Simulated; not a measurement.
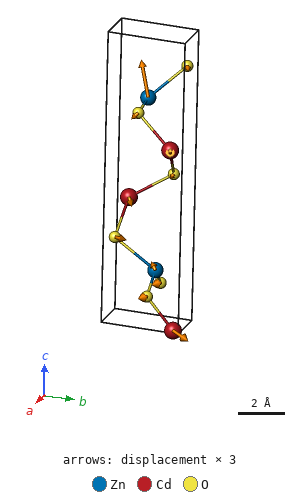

A relaxation of crystalline Zn$_{2}$Cd$_{3}$O$_{5}$ (a generated structure, set up in P1) (coarse preliminary run). The starting structure is drawn; orange arrows show the displacements (the part carried along by the change of the cell is left out), magnified 3 times.

The picture is a ball-and-stick view of the cell of the calculation, seen slightly off an axis.

All numbers below come from DFT PBE, scalar-relativistic, plane waves, PAW. Settings: plane-wave cutoff 420 eV; k-point mesh 6 × 6 × 6; occupations gaussian; smearing width 0.2 eV; no spin polarisation; cell and atoms relaxed; force threshold 0.025 eV/Å; at most 60 steps.

Q: Atoms of which element are displaced furthest, and by how much?

A: Zinc: up to 0.56 Å, against 0.32 Å for cadmium.

Q: What happened in the run?

A: Over 5 accepted moves (6 points after the start) the energy falls by 3.622 eV per cell of the calculation. The largest force component goes from 5.5 to 0.011 eV/Å. The pressure goes from 11.82 to 0.13 GPa. The SCF was repeated once at an unchanged geometry on a basis and grid sized afresh for the cell, which shifted the energy by 11.1 meV per cell of the calculation at most. A Zn atom moves most relative to the cell: 0.56 Å along [0 −1 1]. Largest moves by element: Zn 0.56 Å, Cd 0.32 Å, O 0.19 Å. Cell: a 3.387 → 3.448 Å (+1.8 %), b 3.444 → 3.453 Å (+0.2 %), c 12.721 → 12.731 Å (+0.1 %), α 96.9° → 97.7°. Volume +2.0 %. Among the contacts that change: O–Zn 2.527 → 2.018 Å, O–Zn 1.629 → 2.017 Å, Cd–O 1.875 → 2.213 Å, Cd–O 2.491 → 2.213 Å. New near contacts form, among them: O–Zn (2.53 → 2.02 Å). Bond angles that change, for instance: Zn–O–Zn 151.0° → 117.4°, O–Zn–O 151.0° → 117.4°, Zn–O–Cd 88.3° → 108.9°. Within 0.06 Å the space group is P1 at the start and I-4m2 at the end; at a tighter tolerance it can be lower.

The PBE cell relaxation behind this (10 atoms in its input) took 4.5 min of wall time on 4 threads of Arm Neoverse V1, with a peak memory of 1.1 GiB. The command was `dft run input.yaml --threads 4 --pin off --max-ram 8192MiB --backend cpu --events-out ev --progress --plain --runs-dir out`. The host was shared with other jobs. The program was a development build.
